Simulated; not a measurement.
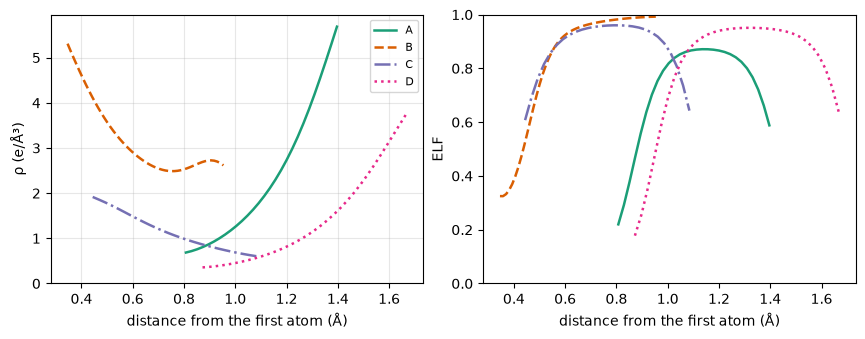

The picture shows: C2H10AlNO. Total electron density and ELF along straight lines between neighbouring atoms. The curves leave out the atomic cores.

The reactant side of a reaction path; geometry: PBE0-D4/def2-TZVP.

Method: RKS PBE0-D4/def2-TZVPP.

Input

```
crystal:
  periodic: [false, false, false]
  atoms:
    - {symbol: Al, position_ang: [-0.039909, 0.374215, -0.069049]}
    - {symbol: C, position_ang: [1.679450, 0.430026, 0.895152]}
    - {symbol: C, position_ang: [-0.038850, -0.276123, -1.930812]}
    - {symbol: O, position_ang: [-1.236822, 1.570510, 0.359348]}
    - {symbol: H, position_ang: [-0.660454, -1.437071, 1.746639]}
    - {symbol: N, position_ang: [-1.135212, -1.031374, 0.948456]}
    - {symbol: H, position_ang: [1.558401, 0.635164, 1.964827]}
    - {symbol: H, position_ang: [2.331711, 1.218117, 0.502235]}
    - {symbol: H, position_ang: [2.242688, -0.505892, 0.800748]}
    - {symbol: H, position_ang: [0.514572, -1.215558, -2.045848]}
    - {symbol: H, position_ang: [0.440561, 0.443419, -2.604109]}
    - {symbol: H, position_ang: [-1.049181, -0.438854, -2.322871]}
    - {symbol: H, position_ang: [-1.194459, 2.487624, 0.101426]}
    - {symbol: H, position_ang: [-1.916637, -0.472013, 1.282717]}
    - {symbol: H, position_ang: [-1.495859, -1.782193, 0.371139]}
basis:
  gaussian: {orbitals: def2-TZVPP}
hamiltonian: {xc: pbe0, dispersion: d4}
output: {orbitals: {seedname: orbitals}}
```

Launched as:

```sh
dft run in.yaml --threads 8 --pin off --events-out ev --progress --plain --max-ram 19148MiB
```

Question: Which curve belongs to which contact (Al–N, Al–O, C–Al and O–H)? The first atom named is at distance zero.

Answer: Curve A: Al–O (1.75 Å): the density is about 0.81 e/Å³ at the midpoint; the ELF peaks at about 0.85 in the valence shell of O, 0.6 Å from its nucleus, and is about 0.45 at the midpoint. Curve B: O–H (0.95 Å): ρ is about 3.8 e/Å³ halfway; the ELF climbs to about 1 towards the hydrogen, as it does in any bond to H. Curve C: C–Al (1.97 Å): the density is about 0.7 e/Å³ at the midpoint; the ELF peaks at about 0.95 between the atoms: a shared but strongly polarised pair. Curve D: Al–N (2.05 Å): ρ at the midpoint is about 0.48 e/Å³; the ELF peaks at about 0.95 in the valence shell of N, 0.7 Å from its nucleus, and is about 0.75 at the midpoint.

Timing: a run of the PBE0-D4/def2-TZVPP calculation behind this (15 atoms in its input) needed 2.1 s of wall time on 8 threads of Arm Neoverse V2. The host was shared, so the time is rough. The program was a development build.
